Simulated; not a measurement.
# Calculations on CH9PSn

## 1. Relaxation

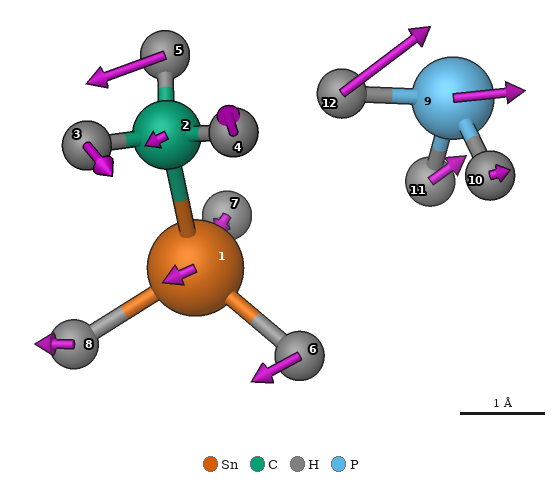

A relaxation of CH$_{9}$PSn. The starting structure is drawn; purple arrows show the displacements, at their true length. The two geometries are superimposed by the best rigid fit.

The picture is a ball-and-stick view, seen from a free direction.

The run was meant to prepare an end point of a later path (reaction) calculation, from a guessed geometry; whether the relaxed structure still is that end point isn't judged here.

All numbers below come from RKS BHLYP/def2-SVP. (no spin polarisation; force threshold 0.03 eV/Å; at most 50 steps)

**Atoms of which element are displaced furthest, and by how much?**

Hydrogen: up to 1.34 Å, against 0.88 Å for phosphorus.

**What did the optimiser do to the structure, and how much energy did it gain?**

After 18 accepted moves (22 points after the start) the energy has fallen by 6.24 kcal/mol. Largest force component: 0.43 eV/Å at the start, 0.021 eV/Å at the end. The line search rejected the trial steps at points 4, 10, 13, 14 of the run, counted from 0. The forces were under the threshold at step 15 (counted from 0), but the run went on from there. H12 moves most after the best rigid fit: 1.34 Å. Largest moves by element: H 1.34 Å, P 0.88 Å, Sn 0.45 Å, C 0.30 Å. Some distances before and after: Sn1–H8 1.716 → 1.710 Å, P9–H11 1.412 → 1.417 Å, Sn1–H6 1.705 → 1.709 Å. Among the angles between lasting bonds that change: C2–Sn1–H8 107.6° → 110.2°. Among other motions, groups turn about Sn1–C2 by about 50°.

## 2. Relaxation

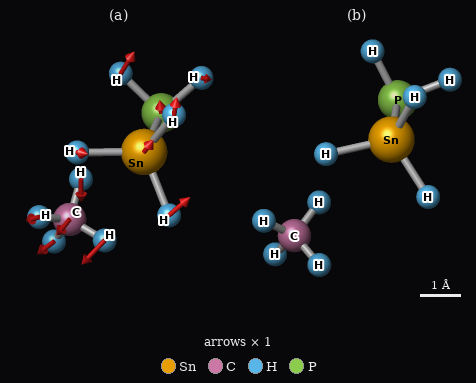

The structure of CH$_{9}$PSn before (left) and after (right) a relaxation, at one scale. The red arrows give the displacements, at their true length.

The picture is a ball-and-stick view, seen from a free direction.

The run was meant to prepare an end point of a later path (reaction) calculation, from a guessed geometry; whether the relaxed structure still is that end point isn't judged here.

Level of theory: RKS BHLYP/def2-SVP. Set-up: no spin polarisation; force threshold 0.03 eV/Å; at most 50 steps.

What changed between the two?

The energy falls by 18.1 kJ/mol in 12 accepted moves (15 points after the start). The largest force component goes from 0.57 to 0.013 eV/Å. The line search rejected the trial steps at points 8, 10, 14 of the run, counted from 0. The forces were under the threshold at step 12 (counted from 0), but the run went on from there. The largest move after the best rigid fit is that of an H atom, 0.87 Å. Largest moves by element: H 0.87 Å, C 0.62 Å, Sn 0.48 Å, P 0.38 Å. Near-neighbour distances that change, for instance: P–Sn 2.478 → 2.528 Å, C–H 1.100 → 1.092 Å, H–Sn 1.702 → 1.706 Å. Among the angles between lasting bonds that change: H–Sn–P 110.2° → 108.2°. Among other motions, groups turn about P–Sn by about 30°.

Limits of the set-up: the start holds two separate molecules, 2.6 Å apart at their closest, whose relative position is a soft coordinate and is computed without a dispersion correction.

## 3. Path

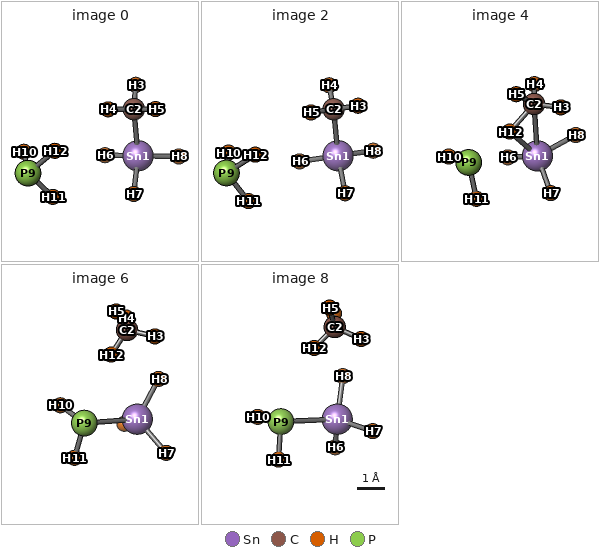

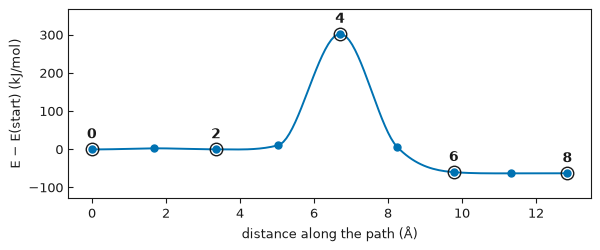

NEB run on CH₉PSn, made up at the start of CH$_{6}$Sn and PH$_{3}$. Images are numbered from 0 (start) to 8 (end). The picture is a ball-and-stick view, seen at a tilt.

These are results of RKS BHLYP/def2-SVP, not measurements. Run with 7 movable images; climbing image; force threshold 0.05 eV/Å; iteration limit 60; starting path through a guess of the saddle point.

**Read off the barrier and say what moves.**

Forward barrier 302.6 kJ/mol, backward barrier 365.4 kJ/mol, with image 4 at the top; the reaction energy is −62.8 kJ/mol. The path has more than one stage, and so few images may leave a stage unresolved. Breaking: P9–H12 (1.42 → 1.94 at the top → 3.34 Å), Sn1–C2 (2.15 → 2.42 at the top → 4.45 Å). Forming: C2–H12 (3.85 → 1.37 at the top → 1.09 Å), Sn1–P9 (4.92 → 3.12 at the top → 2.53 Å). The band converged in 31 iterations. The largest component of the band force went from 23 to 0.024 eV/Å. The climbing image converged on the top of the path. Its vibrational analysis gives one imaginary mode (1809i cm⁻¹), as a transition state must have.

Limits of the set-up: the start holds two separate molecules, 2.9 Å apart at their closest, whose relative position is a soft coordinate and is computed without a dispersion correction.

Cost: 10 min on 2 threads of Arm Neoverse V1, on a shared host, peak memory 0.26 GiB.
